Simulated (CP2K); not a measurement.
# C2H4AlBClF (SMILES C[C]1(Cl)[AlH][B]1F): PM6

Aim: the vertical singlet–triplet gap of C2H4AlBClF at PM6, from 2 runs. 

Program for the calculation: CP2K 2026.2.

3 further runs of the same task are left out: 3 set aside as unsound or not needed.

## (1) The system as given

The species is C2H4AlBClF (10 atoms), meant as a singlet with charge 0. SMILES: `C[C]1(Cl)[AlH][B]1F`. The shape comes from a force field and isn't a relaxed structure.

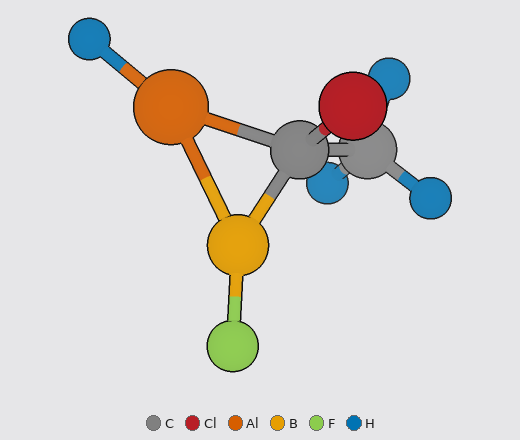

Viewed from a chosen angle; carbon grey, chlorine red, aluminium orange, boron amber, fluorine green, hydrogen blue.

## (2) A single-point energy at PM6

Contents of molecule.inp:

```
&FORCE_EVAL
   METHOD Quickstep
   &DFT
      &QS
         METHOD PM6
         EPS_DEFAULT 1.0E-10
         &SE
            &COULOMB
               CUTOFF [angstrom] 50
               RC_RANGE [angstrom] 0
            &END COULOMB
            &EXCHANGE
               CUTOFF [angstrom] 50
               RC_RANGE [angstrom] 0
            &END EXCHANGE
         &END SE
      &END QS
      &POISSON
         PERIODIC NONE
         POISSON_SOLVER ANALYTIC
      &END POISSON
      &SCF
         SCF_GUESS ATOMIC
         EPS_SCF 1.0E-07
         MAX_SCF 40
         &OT
            MINIMIZER DIIS
            PRECONDITIONER FULL_ALL
         &END OT
         &OUTER_SCF
            EPS_SCF 1.0E-07
            MAX_SCF 5
         &END OUTER_SCF
      &END SCF
      &PRINT
         &MOMENTS
            PERIODIC F
            REFERENCE COM
            MAX_MOMENT 1
         &END MOMENTS
         &MO_CUBES
            NLUMO 5
            NHOMO -1
            WRITE_CUBE F
         &END MO_CUBES
         &HIRSHFELD OFF
         &END HIRSHFELD
      &END PRINT
   &END DFT
   &SUBSYS
      &CELL
         ABC 19.9 20 20.2
         PERIODIC NONE
      &END CELL
      &COORD
         C      9.751600     8.652700    10.727750
         C     10.250800    10.116100    10.772850
         Cl    11.180000    10.490300    12.213550
         Al    10.979500    10.884400     9.180950
         B      9.184500    11.262200    10.401750
         F      7.978800    12.023800    10.720150
         H     10.571900     7.976200    10.709250
         H      9.120700     8.549800     9.801550
         H      9.082100     8.519800    11.654950
         H     11.921200    11.047500     7.986450
      &END COORD
   &END SUBSYS
&END FORCE_EVAL

&GLOBAL
   PROJECT molecule
   RUN_TYPE ENERGY
   PRINT_LEVEL MEDIUM
&END GLOBAL
```

The run is started by

```
$ OMP_NUM_THREADS=1 cp2k.psmp -i molecule.inp -o molecule.out
```

The program printed:

```text
CP2K| version string:                                       CP2K version 2026.2
[...]
 GLOBAL| Method name                                                        CP2K
[...]
 GLOBAL| Run type                                                         ENERGY
[...]
                             - Atoms:                                         10
[...]
                             - Spherical basis functions:                     38
[...]
 Number of electrons:                                                         32
[...]
     1 OT DIIS     0.15E+00    0.0     0.30436879       -34.7155566197 -3.47E+01
[...]
    11 OT DIIS     0.15E+00    0.0     0.00000006       -41.4879895630 -1.46E-12
  *** SCF run converged in    11 steps ***
  Core-core repulsion energy [eV]:                           2153.87398889072438
  Core Hamiltonian energy [eV]:                             -1839.48594485952776
  Two-electron integral energy [eV]:                        -2886.66730693589079
  Electronic energy [eV]:                                   -3282.81959832747361
  Total energy [eV]:                                        -1128.94560943674878
  Atomic reference energy [eV]:                              1129.32286289138619
  Heat of formation [kcal/mol]:                                 8.69967202468876
[...]
 SE_DIPOLE| Moment [Debye]         -1.95674606       1.63662374       3.26694538
 SE_DIPOLE| Derivative [a.u.]       0.00000000       0.00000000       0.00000000
 *** WARNING in qs_scf_post_se.F:140 :: Printing of MO cube files not ***
 *** implemented for Semi-Empirical method.                           ***
 ENERGY| Total FORCE_EVAL ( QS ) energy [hartree]            -41.487989563042426
[...]
```

Wall time 0.66 s (1 thread of Arm Neoverse V1, shared host).

## (3) The triplet, same level

Contents of qs.inp:

```
&GLOBAL
   PROJECT qs
   RUN_TYPE ENERGY
   PRINT_LEVEL MEDIUM
&END GLOBAL

&FORCE_EVAL
   METHOD Quickstep
   &DFT
      MULTIPLICITY 3
      UKS T
      &QS
         METHOD PM6
         EPS_DEFAULT 1.0E-10
         &SE
            &COULOMB
               CUTOFF [angstrom] 50
               RC_RANGE [angstrom] 0
            &END COULOMB
            &EXCHANGE
               CUTOFF [angstrom] 50
               RC_RANGE [angstrom] 0
            &END EXCHANGE
         &END SE
      &END QS
      &POISSON
         PERIODIC NONE
         POISSON_SOLVER ANALYTIC
      &END POISSON
      &SCF
         SCF_GUESS ATOMIC
         EPS_SCF 1.0E-07
         MAX_SCF 150
         ADDED_MOS 8
         &DIAGONALIZATION
            ALGORITHM STANDARD
         &END DIAGONALIZATION
         &MIXING
            METHOD DIRECT_P_MIXING
            ALPHA 0.4
         &END MIXING
      &END SCF
      &PRINT
         &MOMENTS
            PERIODIC F
            REFERENCE COM
            MAX_MOMENT 1
         &END MOMENTS
         &MO ON
            ENERGIES T
            OCCUPATION_NUMBERS T
            NDIGITS 6
            &EACH
               QS_SCF 0
            &END EACH
            ADD_LAST NUMERIC
         &END MO
         &HIRSHFELD OFF
         &END HIRSHFELD
      &END PRINT
   &END DFT
   &SUBSYS
      &CELL
         ABC 19.9 20 20.2
         PERIODIC NONE
      &END CELL
      &COORD
         C      9.751600     8.652700    10.727750
         C     10.250800    10.116100    10.772850
         Cl    11.180000    10.490300    12.213550
         Al    10.979500    10.884400     9.180950
         B      9.184500    11.262200    10.401750
         F      7.978800    12.023800    10.720150
         H     10.571900     7.976200    10.709250
         H      9.120700     8.549800     9.801550
         H      9.082100     8.519800    11.654950
         H     11.921200    11.047500     7.986450
      &END COORD
   &END SUBSYS
&END FORCE_EVAL
```

The run is started by

```
$ OMP_NUM_THREADS=1 cp2k.psmp -i qs.inp > qs.out 2>&1
```

The program printed:

```text
CP2K| version string:                                       CP2K version 2026.2
[...]
 GLOBAL| Method name                                                        CP2K
[...]
 GLOBAL| Run type                                                         ENERGY
[...]
                             - Atoms:                                         10
[...]
                             - Spherical basis functions:                     38
[...]
 Number of electrons:                                                         17
[...]
     1 P_Mix/Diag. 0.40E+00    0.0     0.53582749       -35.2276874296 -3.52E+01
[...]
    46 DIIS/Diag.  0.82E-07    0.0     0.00000007       -41.4561426976 -3.41E-13
  *** SCF run converged in    46 steps ***
  Core-core repulsion energy [eV]:                           2153.87398889072438
  Core Hamiltonian energy [eV]:                             -1832.21029144664794
  Two-electron integral energy [eV]:                        -2899.48541920130265
  Electronic energy [eV]:                                   -3281.95300104729949
  Total energy [eV]:                                        -1128.07901215657489
  Atomic reference energy [eV]:                              1129.32286289138619
  Heat of formation [kcal/mol]:                                28.68388163847560
[...]
 SE_DIPOLE| Moment [Debye]         -1.95862951       1.37252131       3.71257119
 SE_DIPOLE| Derivative [a.u.]       0.00000000       0.00000000       0.00000000
 ENERGY| Total FORCE_EVAL ( QS ) energy [hartree]            -41.456142697600299
[...]
```

Wall time 0.4 s (1 thread of Arm Neoverse V1, shared host).

## (4) Outcome

Level: PM6.

| quantity | value |
| --- | --- |
| singlet: total energy | -41.48799 Eh |
| singlet: dipole moment | 4.14 D |
| singlet: heat of formation | 8.7 kcal/mol |
| triplet: total energy | -41.45614 Eh |
| triplet: dipole moment | 4.42 D |
| triplet: HOMO energy (highest over α and β) | -6.42 eV |
| triplet: LUMO energy (lowest over α and β) | -1.41 eV |
| triplet: heat of formation | 28.7 kcal/mol |
| vertical energy of the triplet above the singlet | 0.867 eV |

**Reading.** At this shape the triplet lies 0.87 eV (20.0 kcal/mol) above the singlet.
